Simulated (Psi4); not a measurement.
**YCl3 (SMILES [Cl][Y]([Cl])[Cl]) at PBE/def2-SVPD (core potential, sweep point 2)**

Aim: the vertical ionisation energy of YCl3 at PBE/def2-SVPD (core potential, sweep point 2), from 2 runs. 

The results are computed with Psi4 1.11.

## 1. The molecule

The species is YCl3 (4 atoms), meant as a singlet with charge 0. SMILES: `[Cl][Y]([Cl])[Cl]`. Geometry: relaxed at PBE0-D4/def2-TZVP.

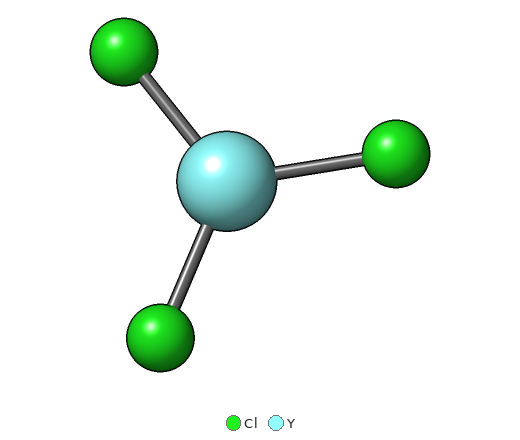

Viewed from a chosen angle; chlorine green, yttrium teal.

## 2. A single-point energy at PBE/def2-SVPD (core potential, sweep point 2)

calc.inp

```
memory 1600 MB

molecule molecule1 {
  Cl    -1.812390    -0.992790     1.286260
  Y     -0.000090    -0.000010     0.000190
  Cl     2.291710    -0.738640     0.355530
  Cl    -0.479250     1.731440    -1.641970
  symmetry c1
}

set basis def2-SVPD
set puream true
set scf_type pk
set dft_radial_points 99
set dft_spherical_points 590

energy("pbe")
```

Launch:

```
$ psi4 calc.inp calc.out -n 1
```

calc.out:

```text
[...]
    !!!  WARNING: ECP capability is in beta. Please check occupations closely.  !!!
[...]
  Running in c1 symmetry.
[...]
  Nuclear repulsion =  230.799168460024902
[...]
  Multiplicity = 1
[...]
  Nalpha       = 31
  Nbeta        = 31
[...]
    Number of basis functions: 115
[...]
   @RKS iter   1: -1418.06322806738126   -1.40431e-01   4.48937e-03 ADIIS/DIIS
[...]
   @RKS iter   8: -1418.20930057880719   -2.09959e-08   2.93003e-07 DIIS
[...]
    Orbital Energies [Eh]
    ---------------------
    Doubly Occupied:
       1A   -100.641237     2A   -100.641231     3A   -100.641196
       4A     -9.174269     5A     -9.174261     6A     -9.174242
       7A     -6.998874     8A     -6.998870     9A     -6.998868
      10A     -6.997936    11A     -6.997923    12A     -6.997919
      13A     -6.997079    14A     -6.997069    15A     -6.997047
      16A     -1.824798    17A     -1.074030    18A     -1.066028
      19A     -1.066028    20A     -0.731824    21A     -0.721990
      22A     -0.721988    23A     -0.337773    24A     -0.323243
      25A     -0.323237    26A     -0.305373    27A     -0.305367
      28A     -0.298586    29A     -0.296657    30A     -0.296653
      31A     -0.288577
[...]
  @RKS Final Energy: -1418.20930057880719
   => Energetics <=
    Nuclear Repulsion Energy =            230.7991684600249016
    One-Electron Energy =               -2430.0768499442474422
    Two-Electron Energy =                 870.3702598684258191
    DFT Exchange-Correlation Energy =     -89.3018789630102106
    Empirical Dispersion Energy =           0.0000000000000000
    VV10 Nonlocal Energy =                  0.0000000000000000
    Total Energy =                      -1418.2093005788071878
[...]
 Multipole Moments:
 ------------------------------------------------------------------------------------
     Multipole            Electronic (a.u.)      Nuclear  (a.u.)        Total (a.u.)
 ------------------------------------------------------------------------------------
 L = 1.  Multiply by 2.5417464519 to convert [e a0] to [Debye]
 Dipole X            :         -0.0040474            0.0037353           -0.0003122
 Dipole Y            :         -0.0004480            0.0004394           -0.0000085
 Dipole Z            :          0.0088771           -0.0082395            0.0006376
 Magnitude           :                                                    0.0007100
[...]
```

Run time: 14 s. Hardware: 1 thread of Intel Xeon at 2.70GHz, shared host; peak memory 0.67 GiB.

## 3. The doublet cation, same level

job.inp

```
memory 1600 mb

molecule {
  1 2
  Cl    -1.812390    -0.992790     1.286260
  Y     -0.000090    -0.000010     0.000190
  Cl     2.291710    -0.738640     0.355530
  Cl    -0.479250     1.731440    -1.641970
  units angstrom
  symmetry c1
}

set reference uks
set puream true
set scf_type pk
set dft_radial_points 99
set dft_spherical_points 590
set maxiter 100

energy("pbe/def2-SVPD")
print_variables()
```

Launch:

```
$ psi4 -n 1 job.inp job.out
```

job.out:

```text
[...]
    !!!  WARNING: ECP capability is in beta. Please check occupations closely.  !!!
[...]
  Running in c1 symmetry.
[...]
  Nuclear repulsion =  230.799168460024902
[...]
  Multiplicity = 2
[...]
  Nalpha       = 31
  Nbeta        = 30
[...]
    Number of basis functions: 115
[...]
   @UKS iter   1: -1417.76139013542365    1.61407e-01   3.03740e-03 DIIS/ADIIS
[...]
   @UKS iter  19: -1417.82309783769324   -7.24708e-09   6.01905e-07 DIIS
[...]
   @S^2 Observed:                7.522551922E-01
[...]
    Orbital Energies [Eh]
    ---------------------
    Alpha Occupied:
       1A   -100.860862     2A   -100.860851     3A   -100.860815
       4A     -9.392963     5A     -9.392955     6A     -9.392932
       7A     -7.221319     8A     -7.221310     9A     -7.221285
      10A     -7.215812    11A     -7.215809    12A     -7.215785
      13A     -7.214233    14A     -7.214227    15A     -7.214216
      16A     -2.022182    17A     -1.268576    18A     -1.264546
      19A     -1.264545    20A     -0.945859    21A     -0.935869
      22A     -0.935854    23A     -0.539567    24A     -0.530414
      25A     -0.530413    26A     -0.508824    27A     -0.508822
      28A     -0.507961    29A     -0.504229    30A     -0.504223
      31A     -0.497387
[...]
  @UKS Final Energy: -1417.82309783769324
   => Energetics <=
    Nuclear Repulsion Energy =            230.7991684600249016
    One-Electron Energy =               -2417.0211994326441527
    Two-Electron Energy =                 857.3841224391048854
    DFT Exchange-Correlation Energy =     -88.9851893041786042
    Empirical Dispersion Energy =           0.0000000000000000
    VV10 Nonlocal Energy =                  0.0000000000000000
    Total Energy =                      -1417.8230978376932399
[...]
 Multipole Moments:
 ------------------------------------------------------------------------------------
     Multipole            Electronic (a.u.)      Nuclear  (a.u.)        Total (a.u.)
 ------------------------------------------------------------------------------------
 L = 1.  Multiply by 2.5417464519 to convert [e a0] to [Debye]
 Dipole X            :         -0.0041999            0.0037353           -0.0004646
 Dipole Y            :         -0.0001839            0.0004394            0.0002555
 Dipole Z            :          0.0084995           -0.0082395            0.0002600
 Magnitude           :                                                    0.0005905
[...]
```

Run time: 32 s. Hardware: 1 thread of Intel Xeon at 2.70GHz, shared host; peak memory 0.67 GiB.

## 4. Outcome

At PBE/def2-SVPD (core potential, sweep point 2):

| quantity | value |
| --- | --- |
| singlet YCl3: total energy | -1418.20930 Eh |
| singlet YCl3: dipole moment | 0.00 D |
| singlet YCl3: HOMO energy | -7.85 eV |
| singlet YCl3: LUMO energy | -3.74 eV |
| singlet YCl3: HOMO–LUMO gap | 4.11 eV |
| doublet cation: total energy | -1417.82310 Eh |
| doublet cation: HOMO energy (highest over α and β) | -13.39 eV |
| doublet cation: LUMO energy (lowest over α and β) | -13.19 eV |
| doublet cation: ⟨S²⟩ | 0.752 |
| vertical ionisation energy (to the doublet cation) | 10.509 eV |

What this shows: Removing an electron at fixed nuclei costs 10.51 eV (1014 kJ/mol). The negative HOMO energy of the first species, 7.85 eV, lies 2.66 eV below that difference.
